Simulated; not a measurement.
Run report: CuMoSe$_{2}$, single-point calculation (part 1 of 2)

System: CuMoSe$_{2}$ (R-3m, 4 atoms in the cell).
Method: DFT PBE+U, scalar-relativistic, plane waves, PAW, Ueff = 4 eV on Mo atom 2 d, spin-polarised.

The structure was built on a prototype by a generator; it need not be a known phase. It belongs to a series of runs on one base structure; here: random orbitals: random, more filling. Figures and captions count atoms from 1; the log counts them from 0 in places.

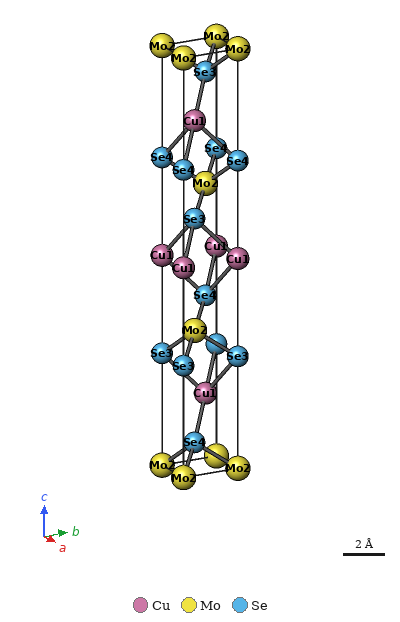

Fig. 1: The structure as given in the input (ball-and-stick view of the cell 3 times as large as that of the calculation, set on its symmetry axes, seen slightly off an axis; atoms are numbered from 1 in the order of the input). An atom can appear more than once, as a periodic image. Near neighbours in the periodic cell (some may lie outside the picture): Cu has 6 Se at 3.04 Å; Mo has 6 Se at 2.61 Å; Se has 3 Cu at 3.04 Å and 3 Mo at 2.61 Å.

Input
```yaml
crystal:
  lattice:
    - [1.91395814, 1.10502425, 6.9483984]
    - [-1.91395814, 1.10502425, 6.9483984]
    - [0.0, -2.21004849, 6.9483984]
  atoms:
    - { symbol: Cu, position: [0.5, 0.5, 0.5] }
    - { symbol: Mo, position: [0.0, 0.0, 0.0], spin: 4.0 }
    - { symbol: Se, position: [0.2667, 0.2667, 0.2667] }
    - { symbol: Se, position: [0.7333, 0.7333, 0.7333] }
basis:
  ecutwfc: 420
  ecutrho_ratio: 4
kpoints:
  mp_grid: { grid: [6, 6, 6] }
hamiltonian:
  xc: pbe
  hubbard:
    sites:
      - { site: 1, l: d, u_eff: 4.0, starting_ns: [{ spin: up, occupation_matrix: s1up }, { spin: down, occupation_matrix: s1down }] }
    occupation_matrices:
      s1up:
        matrix:
          - [0.93565, -0.03797, 0.13378, 0.07412, -0.08136]
          - [-0.03797, 0.92804, 0.14787, 0.08193, -0.08992]
          - [0.13378, 0.14787, 0.44895, -0.28869, 0.31686]
          - [0.07412, 0.08193, -0.28869, 0.81005, 0.17556]
          - [-0.08136, -0.08992, 0.31686, 0.17556, 0.77732]
      s1down:
        matrix:
          - [0.02, 0.0, 0.0, 0.0, 0.0]
          - [0.0, 0.02, 0.0, 0.0, 0.0]
          - [0.0, 0.0, 0.02, 0.0, 0.0]
          - [0.0, 0.0, 0.0, 0.02, 0.0]
          - [0.0, 0.0, 0.0, 0.0, 0.02]
    ns_hold: { iters: 5 }
scf:
  occupations: { method: gaussian, width: 0.05 }
  lower_state_search: "off"
  max_iter: 150
output:
  forces: true
  stress: true
  eigenvalues: true
  populations: true
  hubbard: { sites: [{ site: 1, l: d }] }
magnetization:
  spin_polarized: true
```

Machine: 2 threads of AMD EPYC (Zen 5), 16 GiB of memory available, shared host.

Run as:
```bash
dft run input.yaml --threads 2 --pin off --max-ram 3072MiB --backend cpu --events-out ev --progress --plain --runs-dir out
```

What the program printed
```
Warning: crystal.symmetry: narrowed to the stabiliser of the occupation matrices — unitary ops 12 → 2; lowered by the specified shell (site 1, l: d); largest admitted image defect 4.4e-16, smallest excluded 2.5e-1 — at a splitting's scale: the group the occupation matrices' own texture admits
basis.fft_grid_basis auto: the FFT boxes are laid along the combinations [[1, 0, -1], [0, 1, -1], [0, 0, 1]] of the cell's own vectors, 3.828, 3.828 and 7.291 Å long. The dense box has 27×27×50 points. Along the cell's own vectors, as sized, it would have 50×50×50, 3.43 times as many. Of the 12 symmetry operations that the crystal satisfies within crystal.symmetry.tolerance (time reversal apart; of a slab, those that keep its plane) the dense box along the cell's own vectors carries 12, and the one as laid loses 8 of those. basis.fft_grid_basis: typed keeps the cell's own vectors: state it where this run's energies or levels are differenced outside the engine with another run's, or held beside a run that keeps those vectors.
Cu: projections on atomic orbitals take those of the free atom [Ne] 3s2 3p6 3d10 4s1, of charge +0.00 (hamiltonian.pseudopotentials.projection_atoms); the dataset's partial waves leave at most 2.0e-6 of an orbital's norm unspanned inside its sphere
Mo: projections on atomic orbitals take those of the free atom [Ar 3d10] 4s2 4p6 4d5 5s1, of charge +0.00 (hamiltonian.pseudopotentials.projection_atoms); the dataset's partial waves leave at most 6.0e-6 of an orbital's norm unspanned inside its sphere
Se: projections on atomic orbitals take those of the free atom [Ar] 3d10 4s2 4p4, of charge +0.00 (hamiltonian.pseudopotentials.projection_atoms); the dataset's partial waves leave at most 2.3e-6 of an orbital's norm unspanned inside its sphere
Engine: dft, x86_64-unknown-linux-gnu
Pseudopotentials: kind: paw
Pseudopotential: Cu, paw, valence charge 19, recommended cutoff 420 eV (normal), Cu.paw
Pseudopotential: Mo, paw, valence charge 14, recommended cutoff 420 eV (normal), Mo.paw
Pseudopotential: Se, paw, valence charge 16, recommended cutoff 420 eV (normal), Se.paw
Functional definition: PBE
  parameter kappa = 0.804
  parameter beta = 0.06672455060314922
  exchange = pbe_x(kappa = kappa, mu = beta*pi^2/3)
  correlation = pbe_c(beta = beta)
Crystal: 4 atoms, lattice volume = 88.174 Å³
Basis set: ecut = 420 eV, 1733 PW (Γ), FFT grids on a1−a3, a2−a3, a3, exchange–correlation on 54×54×100 points (8 copies of the dense FFT grid, shifted against one another)
Bands: 42, of which v1, the nominal top of the filled ones, is band 33 counted from 1 (32 counted from 0)
Symmetry: 2 space group operations
k-points: 112 of 216
Non-local potential: Cu, projectors of the file, l = 0: 3, l = 1: 2, l = 2: 3, l = 3: 1
Non-local potential: Mo, projectors of the file, l = 0: 3, l = 1: 2, l = 2: 2, l = 3: 1
Non-local potential: Se, projectors of the file, l = 0: 2, l = 1: 2, l = 2: 3, l = 3: 1
PAW form: soft (Blöchl's): semilocal exchange-correlation on the pseudo side does not see the compensation charge
PAW one-centre angular grid: Cu, 590 points (default); XC on 64 Gauss nodes
PAW one-centre angular grid: Mo, 590 points (default); XC on 64 Gauss nodes
PAW one-centre angular grid: Se, 590 points (default); XC on 64 Gauss nodes
Initial density: superposition of atomic densities (chi_scale 0.1, normalization cell, long waves kept (reshape's long-wave potential 0.24 eV rms))
Starting moments: Σ|m| = 4 μB on 1 of 4 sites
Initial wavefunctions: pseudopotential atomic-orbital guess
Functional: x = pbe(κ = 0.804, μ = 0.2195149727645171), c = pbe(β = 0.06672455060314922)
```

Timing: the run behind this (4 atoms in its input) took 18 s on 2 threads of AMD EPYC 9R45 (Zen 5). The machine was shared, and the program was a development build.
